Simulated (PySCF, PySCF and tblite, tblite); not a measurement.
# C₇H₉NO: a path driven as rotation about a bond, and NMR exchange

Aim: the barrier and rate of rotation about a bond in C₇H₉NO (`CO/C=C\n1cccc1`), and what it does to NMR lines.

Computed with tblite 0.8.0 (tight binding) and PySCF 2.14.0 (DFT, with response routines of our own); each step states its level. Atoms count from 0 throughout.

### 1 The starting structure

18 atoms, charge 0, multiplicity 1; geometry from: force field or distance geometry start.

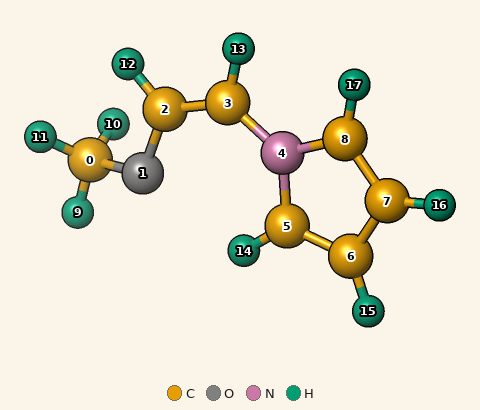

The starting geometry (carbon amber, oxygen grey, nitrogen pink, hydrogen teal), atoms numbered.

### 2 GFN2-xTB relaxation, start minimum

Job settings and geometry (Å):

```
{"job": {"xc": "GFN2-xTB", "basis": "xTB", "kind": "relax"}, "charge": 0, "multiplicity": 1}
C      3.173000    -0.021300    -0.886100
O      1.849800     0.348500    -0.466600
C      1.533400    -0.213000     0.750000
C      0.273000    -0.375400     1.187200
N     -0.942100    -0.078500     0.584800
C     -1.182500     0.487500    -0.664900
C     -2.533700     0.610800    -0.871100
C     -3.168100     0.106700     0.284800
C     -2.180000    -0.311300     1.146600
H      3.325300     0.412800    -1.871800
H      3.259000    -1.108500    -0.964900
H      3.917200     0.382100    -0.202200
H      2.369700    -0.489900     1.366400
H      0.161400    -0.825600     2.178900
H     -0.359200     0.773800    -1.304800
H     -3.006700     1.018700    -1.739600
H     -4.238300     0.045000     0.465400
H     -2.260100    -0.756000     2.129600
```

Started as:

```bash
$ OMP_NUM_THREADS=1 python ens_run.py task.json out
```

The driver reads the study from task.json and runs its stages one after another.

The log of the run:

```text
step      E/eV     max force
  0    -721.87422    1.287
  1    -721.92425    0.753
  2    -721.93583    0.351
  3    -721.94641    0.269
  4    -721.95326    0.210
  5    -721.95684    0.136
  6    -721.96005    0.115
  7    -721.96179    0.093
  8    -721.96276    0.092
  9    -721.96364    0.094
 10    -721.96496    0.129
 11    -721.96656    0.150
 12    -721.96806    0.128
 13    -721.96923    0.088
 14    -721.97027    0.096
 15    -721.97149    0.107
 16    -721.97301    0.131
 17    -721.97475    0.124
 18    -721.97646    0.088
 19    -721.97781    0.077
 20    -721.97860    0.059
 21    -721.97900    0.052
 22    -721.97928    0.047
 23    -721.97956    0.040
 24    -721.97987    0.049
 25    -721.98020    0.050
 26    -721.98049    0.036
 27    -721.98070    0.028
 28    -721.98083    0.026
 29    -721.98092    0.020
 30    -721.98098    0.020
 31    -721.98103    0.016
 32    -721.98107    0.015
 33    -721.98111    0.016
 34    -721.98114    0.013
 35    -721.98116    0.010
 36    -721.98118    0.012
 37    -721.98120    0.013
 38    -721.98123    0.017
 39    -721.98130    0.024
 40    -721.98139    0.025
 41    -721.98148    0.019
 42    -721.98154    0.019
 43    -721.98159    0.018
 44    -721.98163    0.016
 45    -721.98167    0.013
 46    -721.98171    0.013
 47    -721.98175    0.015
 48    -721.98181    0.020
 49    -721.98188    0.020
 50    -721.98195    0.023
 51    -721.98200    0.022
 52    -721.98205    0.019
 53    -721.98210    0.016
 54    -721.98216    0.016
 55    -721.98222    0.017
 56    -721.98227    0.015
 57    -721.98231    0.013
 58    -721.98236    0.013
 59    -721.98239    0.013
 60    -721.98242    0.013
 61    -721.98246    0.014
 62    -721.98251    0.020
 63    -721.98259    0.023
 64    -721.98269    0.022
 65    -721.98281    0.025
 66    -721.98295    0.028
 67    -721.98311    0.032
 68    -721.98328    0.032
 69    -721.98346    0.033
 70    -721.98363    0.036
 71    -721.98375    0.037
 72    -721.98383    0.021
 73    -721.98387    0.027
 74    -721.98393    0.018
 75    -721.98397    0.012
 76    -721.98400    0.014
 77    -721.98403    0.015
 78    -721.98407    0.014
 79    -721.98411    0.014
 80    -721.98414    0.015
 81    -721.98418    0.013
 82    -721.98422    0.016
 83    -721.98427    0.019
 84    -721.98433    0.020
 85    -721.98439    0.014
 86    -721.98444    0.015
 87    -721.98448    0.020
 88    -721.98452    0.015
 89    -721.98457    0.018
 90    -721.98461    0.015
 91    -721.98463    0.011
 92    -721.98465    0.010
 93    -721.98466    0.006
 94    -721.98467    0.005
 95    -721.98468    0.007
 96    -721.98468    0.007
 97    -721.98469    0.004
 98    -721.98469    0.004
 99    -721.98470    0.002
```

Gain 0.110 eV; displacement 0.19 Å root mean square.

### 3 Relaxed scan, rotation

Job settings and geometry (Å):

```
{"job": {"xc": "GFN2-xTB", "basis": "xTB", "coordinate": [["t", [5, 4, 3, 2], 0.25], ["t", [5, 4, 3, 13], 0.25], ["t", [8, 4, 3, 2], 0.25], ["t", [8, 4, 3, 13], 0.25]], "kind": "drive"}, "charge": 0, "multiplicity": 1}
C      3.144467     0.077587    -0.882858
O      1.777177     0.085303    -0.554802
C      1.472855    -0.386100     0.688741
C      0.238784    -0.470779     1.189939
N     -0.953510    -0.115754     0.581821
C     -1.137082     0.393844    -0.671458
C     -2.473087     0.599272    -0.865771
C     -3.135401     0.199984     0.316005
C     -2.175215    -0.233635     1.183285
H      3.221172     0.490180    -1.887224
H      3.550022    -0.939977    -0.877183
H      3.724382     0.697977    -0.191028
H      2.310203    -0.707697     1.295385
H      0.123461    -0.858882     2.190885
H     -0.306106     0.568744    -1.322073
H     -2.933252     0.991264    -1.751509
H     -4.191597     0.231520     0.498443
H     -2.266033    -0.616533     2.181321
```

The log of the run:

```text
point  coordinate     E/eV
  0    -74.900     -721.96952
  1    -60.000     -721.93246
  2    -45.200     -721.87774
  3    -30.100     -721.82081
  4    -14.900     -721.77515
  5      0.400     -721.75788
  6     15.700     -721.77623
  7     30.900     -721.82336
  8     45.900     -721.88205
  9     60.800     -721.93594
 10     75.600     -721.97089
 11     90.300     -721.98101
```

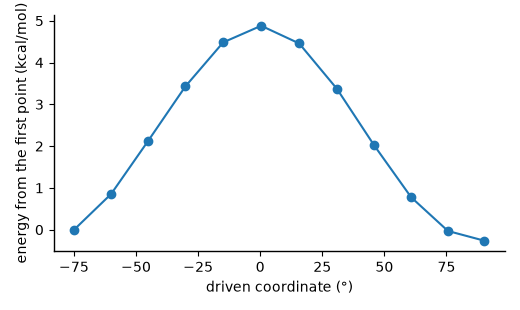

Energy along the scan.

### 4 Nudged elastic band, leg 1

Changed since step 3:

```diff
@@ -1,2 +1,2 @@
-{"job": {"xc": "GFN2-xTB", "basis": "xTB", "coordinate": [["t", [5, 4, 3, 2], 0.25], ["t", [5, 4, 3, 13], 0.25], ["t", [8, 4, 3, 2], 0.25], ["t", [8, 4, 3, 13], 0.25]], "kind": "drive"}, "charge": 0, "multiplicity": 1}
+{"job": {"xc": "GFN2-xTB", "basis": "xTB", "kind": "neb"}, "charge": 0, "multiplicity": 1}
 C      3.144467     0.077587    -0.882858
```

The log of the run:

```text
image   E - E0 / eV
  0       0.0000
  1       0.0524
  2       0.1721
  3       0.2268
  4       0.1390
  5       0.0350
  6       0.0002
```

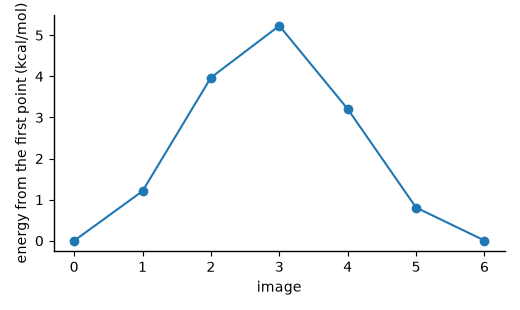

Energy along the band.

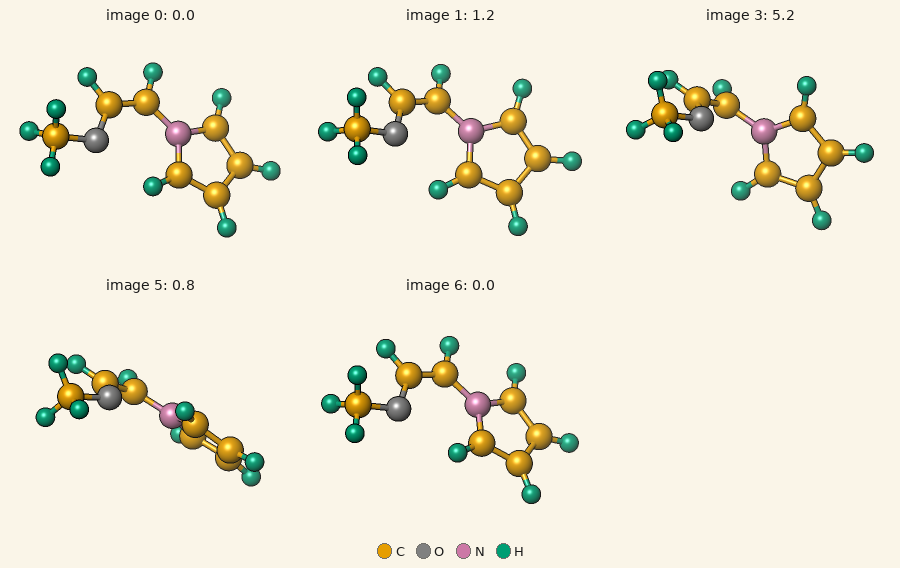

Images along the band, with energies in kcal/mol.

### 5 Saddle search, leg 1

Job settings and geometry (Å):

```
{"job": {"xc": "GFN2-xTB", "basis": "xTB", "kind": "saddle"}, "charge": 0, "multiplicity": 1}
C      3.027699     0.713979    -0.437619
O      1.679186     0.461101    -0.123630
C      1.430184    -0.705409     0.514183
C      0.198306    -1.159416     0.728686
N     -0.957696    -0.481891     0.294957
C     -1.625729    -0.721281    -0.865980
C     -2.689274     0.135081    -0.939848
C     -2.664982     0.926597     0.224143
C     -1.585979     0.523441     0.961374
H      3.043823     1.664047    -0.968072
H      3.435073    -0.069274    -1.085068
H      3.643877     0.788873     0.465073
H      2.290602    -1.268926     0.860516
H      0.051377    -2.087862     1.264376
H     -1.292755    -1.477882    -1.549725
H     -3.406687     0.189111    -1.735264
H     -3.360734     1.699780     0.485370
H     -1.216291     0.869932     1.906527
```

The log of the run:

```text
step      E/eV     max force
  0    -721.75785   0.0321
  1    -721.75817   0.1424
  2    -721.75876   0.0301
  3    -721.75885   0.0331
  4    -721.75904   0.0304
  5    -721.75909   0.0352
  6    -721.75916   0.0036
lowest wavenumbers (cm-1): -66.5 55.8 67.6 150.2 218.5 227.5
```

Point group Cs; 1 imaginary mode, 66i cm⁻¹, carried by C8, C5, O1. Steps downhill from it reached both ends.

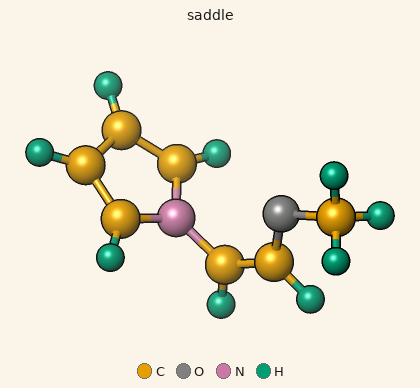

The saddle point.

### 6 Shieldings, start: CAM-B3LYP/pcSseg-1

Job settings and geometry (Å):

```
{"job": {"kind": "nmr", "xc": "CAM-B3LYP", "basis": "pcSseg-1", "pop": false}, "charge": 0, "multiplicity": 1}
C      3.144467     0.077587    -0.882858
O      1.777177     0.085303    -0.554802
C      1.472855    -0.386100     0.688741
C      0.238784    -0.470779     1.189939
N     -0.953510    -0.115754     0.581821
C     -1.137082     0.393844    -0.671458
C     -2.473087     0.599272    -0.865771
C     -3.135401     0.199984     0.316005
C     -2.175215    -0.233635     1.183285
H      3.221172     0.490180    -1.887224
H      3.550022    -0.939977    -0.877183
H      3.724382     0.697977    -0.191028
H      2.310203    -0.707697     1.295385
H      0.123461    -0.858882     2.190885
H     -0.306106     0.568744    -1.322073
H     -2.933252     0.991264    -1.751509
H     -4.191597     0.231520     0.498443
H     -2.266033    -0.616533     2.181321
```

The log of the run:

```text
coarse grid: 15336 points
cycle   1  E = -401.6765556527  dE =  2.013e+00  |g| = 6.013e-01  |ddm| = 3.920e+00
cycle   2  E = -401.6532089020  dE =  2.335e-02  |g| = 7.364e-01  |ddm| = 1.096e+00
cycle   3  E = -401.7529616707  dE = -9.975e-02  |g| = 9.066e-02  |ddm| = 5.861e-01
cycle   4  E = -401.7543271567  dE = -1.365e-03  |g| = 4.359e-02  |ddm| = 9.949e-02
cycle   5  E = -401.7547775278  dE = -4.504e-04  |g| = 1.123e-02  |ddm| = 4.464e-02
cycle   6  E = -401.7548053681  dE = -2.784e-05  |g| = 3.197e-03  |ddm| = 1.086e-02
cycle   7  E = -401.7548075513  dE = -2.183e-06  |g| = 6.683e-04  |ddm| = 2.663e-03
final grid: 149008 points
cycle   8  E = -401.8392430942  dE = -3.998e-05  |g| = 4.731e-03  |ddm| = 2.687e-02
cycle   9  E = -401.8392435785  dE = -4.843e-07  |g| = 4.839e-03  |ddm| = 7.189e-03
cycle  10  E = -401.8392480829  dE = -4.504e-06  |g| = 7.961e-04  |ddm| = 3.385e-03
cycle  11  E = -401.8392481991  dE = -1.161e-07  |g| = 1.891e-04  |ddm| = 7.077e-04
cycle  12  E = -401.8392482075  dE = -8.419e-09  |g| = 7.919e-05  |ddm| = 2.545e-04
cycle  13  E = -401.8392482091  dE = -1.663e-09  |g| = 2.153e-05  |ddm| = 8.515e-05
cycle  14  E = -401.8392482093  dE = -1.717e-10  |g| = 1.070e-05  |ddm| = 3.349e-05
converged SCF energy = -401.8392482093

GIAO shielding tensors (ppm)
atom      isotropic    diamagn.    paramagn.     s11        s22        s33       span
  0 C      123.818     239.681    -115.863     90.558     97.664    183.233     92.675
  1 O      261.500     403.846    -142.346    175.430    298.344    310.726    135.296
  2 C       42.659     252.741    -210.082    -37.271     76.997     88.250    125.521
  3 C       69.335     250.882    -181.547    -19.977    103.252    124.731    144.707
  4 N       68.127     329.099    -260.972    -13.069     38.193    179.256    192.325
  5 C       56.037     252.502    -196.465    -24.626     56.807    135.931    160.557
  6 C       66.412     257.463    -191.051    -20.397     60.315    159.319    179.716
  7 C       67.790     257.999    -190.209    -19.861     59.658    163.572    183.433
  8 C       58.559     248.730    -190.170    -17.412     71.134    121.956    139.368
  9 H       27.651      28.104      -0.453     23.494     25.946     33.512     10.019
 10 H       27.977      27.361       0.616     24.414     25.594     33.925      9.511
 11 H       27.994      27.271       0.723     24.450     25.621     33.910      9.460
 12 H       26.162      31.089      -4.927     22.870     25.962     29.654      6.784
 13 H       26.004      31.547      -5.543     21.544     26.975     29.492      7.948
 14 H       24.080      34.391     -10.311     18.187     24.070     29.982     11.795
 15 H       25.426      32.408      -6.982     22.939     26.220     27.120      4.182
 16 H       25.450      30.768      -5.318     23.092     26.017     27.240      4.148
 17 H       25.265      30.384      -5.119     21.974     26.402     27.419      5.444
```

It took 38 s on 1 thread of Arm Neoverse V1, shared host; peak memory 1 GiB.

Key values: HOMO -7.05 eV, LUMO 1.21 eV; dipole 3.41 D.

### 7 Shieldings, saddle of leg 1: CAM-B3LYP/pcSseg-1

Job settings and geometry (Å):

```
{"job": {"kind": "nmr", "xc": "CAM-B3LYP", "basis": "pcSseg-1", "pop": false}, "charge": 0, "multiplicity": 1}
C      3.031946     0.702263    -0.455425
O      1.675561     0.391968    -0.243999
C      1.428708    -0.726366     0.475063
C      0.196426    -1.149478     0.745832
N     -0.959732    -0.474852     0.307851
C     -1.605127    -0.691878    -0.869758
C     -2.677611     0.153864    -0.940164
C     -2.680712     0.917213     0.242816
C     -1.610021     0.507133     0.988425
H      3.046843     1.624389    -1.033133
H      3.538361    -0.087799    -1.020187
H      3.558016     0.859191     0.492284
H      2.289829    -1.280275     0.833710
H      0.050493    -2.050095     1.327239
H     -1.251920    -1.429637    -1.563617
H     -3.382018     0.220684    -1.746067
H     -3.387938     1.677383     0.511340
H     -1.261106     0.836290     1.947790
```

The log of the run:

```text
coarse grid: 15336 points
cycle   1  E = -401.6693006354  dE =  2.003e+00  |g| = 6.087e-01  |ddm| = 3.871e+00
cycle   2  E = -401.6460988581  dE =  2.320e-02  |g| = 7.439e-01  |ddm| = 1.157e+00
cycle   3  E = -401.7473171606  dE = -1.012e-01  |g| = 9.499e-02  |ddm| = 6.371e-01
cycle   4  E = -401.7487851923  dE = -1.468e-03  |g| = 4.531e-02  |ddm| = 1.020e-01
cycle   5  E = -401.7492580667  dE = -4.729e-04  |g| = 1.105e-02  |ddm| = 4.776e-02
cycle   6  E = -401.7492834937  dE = -2.543e-05  |g| = 3.619e-03  |ddm| = 9.637e-03
cycle   7  E = -401.7492860392  dE = -2.545e-06  |g| = 7.623e-04  |ddm| = 3.009e-03
final grid: 149008 points
cycle   8  E = -401.8338429901  dE = -3.828e-05  |g| = 4.824e-03  |ddm| = 1.987e-02
cycle   9  E = -401.8338432651  dE = -2.750e-07  |g| = 5.014e-03  |ddm| = 7.266e-03
cycle  10  E = -401.8338480860  dE = -4.821e-06  |g| = 7.904e-04  |ddm| = 3.609e-03
cycle  11  E = -401.8338482001  dE = -1.141e-07  |g| = 1.886e-04  |ddm| = 7.248e-04
cycle  12  E = -401.8338482073  dE = -7.135e-09  |g| = 7.500e-05  |ddm| = 2.324e-04
cycle  13  E = -401.8338482087  dE = -1.396e-09  |g| = 2.154e-05  |ddm| = 8.126e-05
cycle  14  E = -401.8338482088  dE = -1.152e-10  |g| = 7.778e-06  |ddm| = 2.330e-05
converged SCF energy = -401.8338482088

GIAO shielding tensors (ppm)
atom      isotropic    diamagn.    paramagn.     s11        s22        s33       span
  0 C      124.177     240.488    -116.311     90.895     98.095    183.541     92.645
  1 O      244.003     403.163    -159.160    133.174    281.853    316.983    183.809
  2 C       22.647     251.981    -229.335    -79.468     56.889     90.519    169.988
  3 C       68.069     252.896    -184.827    -25.065    102.671    126.601    151.666
  4 N       84.376     328.790    -244.414    -17.765    107.889    163.003    180.768
  5 C       56.422     250.881    -194.459    -22.430     65.097    126.599    149.029
  6 C       68.054     257.224    -189.169    -18.557     60.153    162.568    181.125
  7 C       68.056     257.224    -189.169    -18.540     60.150    162.558    181.098
  8 C       56.422     250.863    -194.441    -22.451     65.052    126.663    149.114
  9 H       27.821      28.334      -0.513     23.838     25.875     33.750      9.912
 10 H       28.088      27.616       0.472     24.243     25.932     34.090      9.847
 11 H       28.097      27.575       0.522     24.284     25.938     34.068      9.784
 12 H       25.527      31.184      -5.657     24.157     24.589     27.835      3.678
 13 H       25.819      30.495      -4.676     23.339     25.617     28.499      5.160
 14 H       25.309      32.010      -6.701     22.335     25.810     27.782      5.447
 15 H       25.411      31.642      -6.231     23.186     25.773     27.274      4.089
 16 H       25.411      31.636      -6.225     23.185     25.774     27.275      4.090
 17 H       25.309      31.996      -6.687     22.333     25.810     27.783      5.449
```

It took 47 s on 1 thread of Arm Neoverse V1, shared host; peak memory 1 GiB.

Key values: HOMO -7.06 eV, LUMO 1.41 eV; dipole 4.10 D.

The fields below are evaluated on a grid from the run's orbitals.

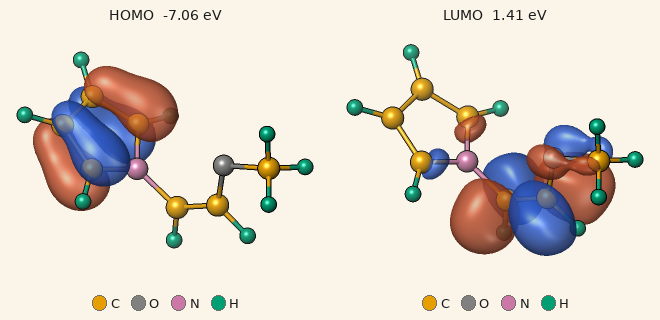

CAM-B3LYP/pcSseg-1 orbitals near the gap, drawn at the value that encloses 70 % of each; the two colours are the two signs.

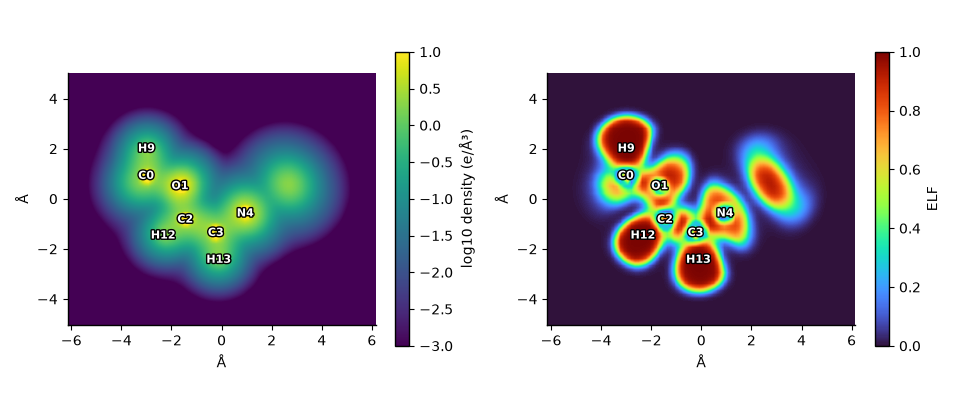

Density (left) and ELF (right) in a plane through or near 8 of the atoms.

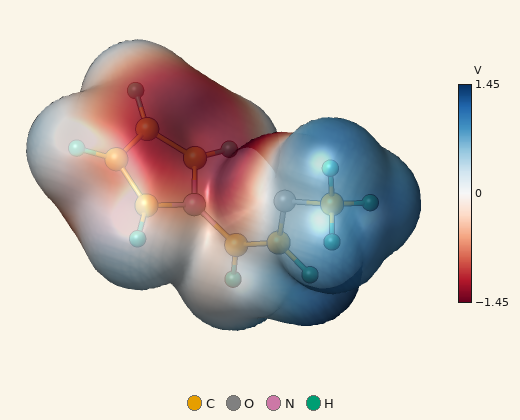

Electrostatic potential on the surface of density 0.002 e/bohr³; red is low, blue high. It runs from -1.45 V near O1 to 1.31 V near H12.

(Continued in part 2 of 2.)
